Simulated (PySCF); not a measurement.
C2H6O2Ra: single-point calculation

System: C2H6O2Ra (Ra(OCH3)2).
Method: RKS PBE, Ra CRENBL with ECP78, O def2-SVP, C def2-SVP, H def2-SVP; non-relativistic Hamiltonian with a scalar-relativistic core potential; density fitting (PySCF 2.14.0).

It belongs to a series of runs on one base structure; here: finer grid at the relaxed geometry.

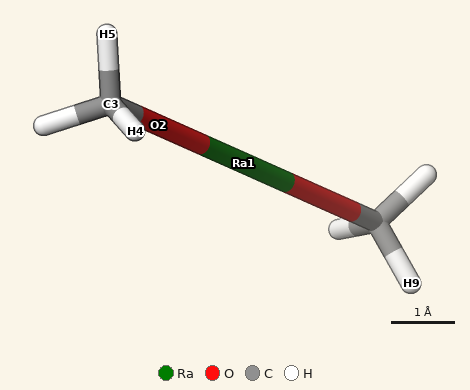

Fig. 1: The input geometry (stick view, seen at a tilt; atoms are numbered from 1 in the order of the input). Sticks mark near contacts.

**Input file**
```python
mol = gto.M(atom='''
Ra    -0.00000     0.00000    -0.00000
O      0.00000    -0.00000     2.43419
C      0.00000    -0.00000     3.81424
H     -1.00268    -0.24099     4.26670
H      0.71004    -0.74785     4.26670
H      0.29264     0.98884     4.26670
O     -0.00000     0.00000    -2.43419
C     -0.00000     0.00000    -3.81424
H     -1.00267     0.24100    -4.26670
H      0.71005     0.74784    -4.26670
H      0.29262    -0.98884    -4.26670''',
    basis={'Ra': 'CRENBL', 'O': 'def2-SVP', 'C': 'def2-SVP', 'H': 'def2-SVP'},
    ecp={'Ra': 'CRENBL'},
    charge=0, spin=0)
mf = dft.RKS(mol, xc='PBE')
mf.grids.atom_grid = (75, 302)  # f atoms: at least (60, 302), unpruned
mf = mf.density_fit()  # Ra AutoAux, O def2-universal-JKFIT, C def2-universal-JKFIT, H def2-universal-JKFIT
mf.conv_tol = 1e-09; mf.max_cycle = 55
mf.kernel(dm0)
```

The script is an equivalent of the set-up of the self-consistent field. The run itself was carried out by a driver, which started from the orbitals of the step before it where there was one and computed the further properties.

Launch command:
```bash
OMP_NUM_THREADS=2 python <driver script>
```

**Output**
```
init E= -253.959814083241
  HOMO = -0.147713414911114  LUMO = -0.0800388506987275  gap/eV = 1.84152
cycle= 1 E= -253.959814181618  delta_E= -9.84e-08  |g|= 0.000578  |ddm|= 0.00124
  HOMO = -0.147687461722325  LUMO = -0.0800316244847359  gap/eV = 1.84101
cycle= 2 E= -253.959813633646  delta_E= 5.48e-07  |g|= 0.00171  |ddm|= 0.00248
  HOMO = -0.147704849753125  LUMO = -0.0800339927890761  gap/eV = 1.84142
cycle= 3 E= -253.95981425073  delta_E= -6.17e-07  |g|= 8.58e-05  |ddm|= 0.00189
  HOMO = -0.147705812898572  LUMO = -0.0800356809983924  gap/eV = 1.84140
cycle= 4 E= -253.959814252272  delta_E= -1.54e-09  |g|= 2.21e-05  |ddm|= 0.000102
  HOMO = -0.147704756876927  LUMO = -0.0800359202562433  gap/eV = 1.84136
cycle= 5 E= -253.959814252355  delta_E= -8.27e-11  |g|= 9.98e-06  |ddm|= 2.49e-05
  HOMO = -0.147707590575649  LUMO = -0.0800357963061238  gap/eV = 1.84144
Extra cycle  E= -253.959814252211  delta_E= 1.43e-10  |g|= 2.77e-05  |ddm|= 4.63e-05
converged SCF energy = -253.959814252211
```

**Results in brief**

| quantity | value |
| --- | --- |
| outcome | converged |
| total energy | −253.959814 hartree |
| HOMO | −4.02 eV |
| LUMO | −2.18 eV |
| largest force (length of the vector) | 0.012 eV/Å |
| dipole moment | 0.00 D |
| hardware | 2 threads of Arm Neoverse V2, 24 GiB of memory available, shared host |
| wall time | 14 s (CPU time 28 s) |
| peak memory | 2.7 GiB |
